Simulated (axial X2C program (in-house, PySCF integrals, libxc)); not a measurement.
**NbCl: relativistic diatomic calculation**

NbCl, single determinant with M_S = 2 and |Λ| = 2 (not the lowest found). Computed at this level: PBE0, spin-free X2C-1e, Nb dyall-cv3z, Cl dyall-av3z (cores contracted) (axial X2C program (in-house, PySCF integrals, libxc)).

## Input
```
{"zs": [41, 17], "q": 0, "bas": ["dyall-cv3z", "dyall-av3z"], "levels": ["PBE0", "HF", "BLYP", "PBEsol", "B97-3"], "cc": true, "r0": 2.46, "thr": -2.0, "nmax": 140}
```

The line is the task of a batch: nuclear charges, charge, bases, the levels to run, a first guess of the distance and further settings. This report covers PBE0 without spin-orbit coupling. The log is that of the reference distance 2.298 Å, started from orbitals converged before.

Hardware: 2 threads of Arm Neoverse V1, 24 GiB of memory available, shared host.

The run was one of a batch that the task file lists, launched with:
```bash
python <driver script> task.json out
```

## The program's output
```
spin-free X2C-1e  PBE0
basis functions 216  fitting functions 1010  grid points 5081
iter        total energy     max residual
   1      -4280.661372169     2.97e-05
   2      -4280.661372176     2.96e-05
   3      -4280.661372196     5.82e-06
   4      -4280.661372199     3.43e-06
   5      -4280.661372200     2.11e-06
converged
one-electron -6228.51283201  Coulomb 1935.26596727  exact exchange -36.38062049  xc functional -111.53715764  nuclear repulsion 160.50327068
```

## The points of the curve

```
R (Å)   E (hartree)  dipole (D; origin at the first atom, positive when the second is positive)  highest filled (eV)  lowest empty (eV)
1.999  −4280.617322                                                                       −2.00                −4.83              −2.98
2.091  −4280.641318                                                                       −2.50                −5.05              −3.07
2.160  −4280.652223                                                                       −2.89                −5.21              −3.14
2.229  −4280.658562                                                                       −3.29                −5.37              −3.22
2.298  −4280.661372                                                                       −3.69                −5.52              −3.31
2.378  −4280.661323                                                                       −4.16                −5.70              −3.41
2.459  −4280.658662                                                                       −4.63                −5.83              −3.51
2.562  −4280.652653                                                                       −5.23                −5.93              −3.64
2.689  −4280.642938                                                                       −5.96                −6.05              −3.79
```

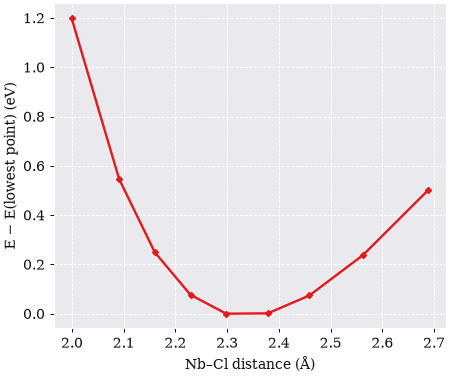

Figure 1. Energy at 9 bond lengths, for one set of occupations held fixed; the line joins the points. A polynomial of degree 6 through 9 points gives rₑ = 2.336 Å, ωₑ = 373.6 cm⁻¹, ωₑxₑ = 1.2 cm⁻¹ and Bₑ = 0.1216 cm⁻¹. The minimum lies 4.11 eV below Nb + Cl, each computed as one determinant at the same level.

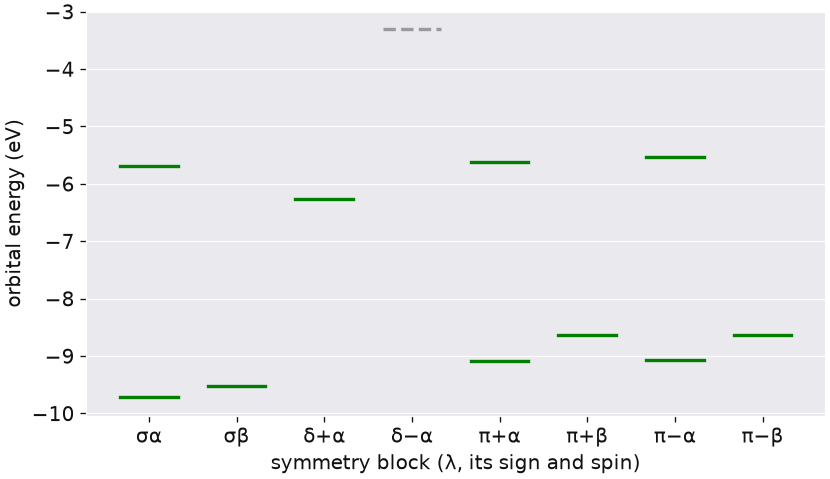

Figure 2. Orbital energies near the frontier at 2.30 Å, filled (solid) and empty (dashed); a label such as π−α means λ = −1 and α spin. The highest filled orbital (π−α; 75 % Nb d, 13 % Cl p) lies at −5.52 eV, the lowest empty one (δ−α; 99 % Nb d) at −3.31 eV.

## Key numbers

```
                    quantity                   value
                     outcome               converged
              bond length rₑ                 2.336 Å
                          ωₑ              373.6 cm⁻¹
       energy at the minimum     −4280.66173 hartree
   depth below the fragments                 4.11 eV
largest ⟨S²⟩ along the curve                    6.01
                   wall time  4.2 s (CPU time 8.3 s)
```
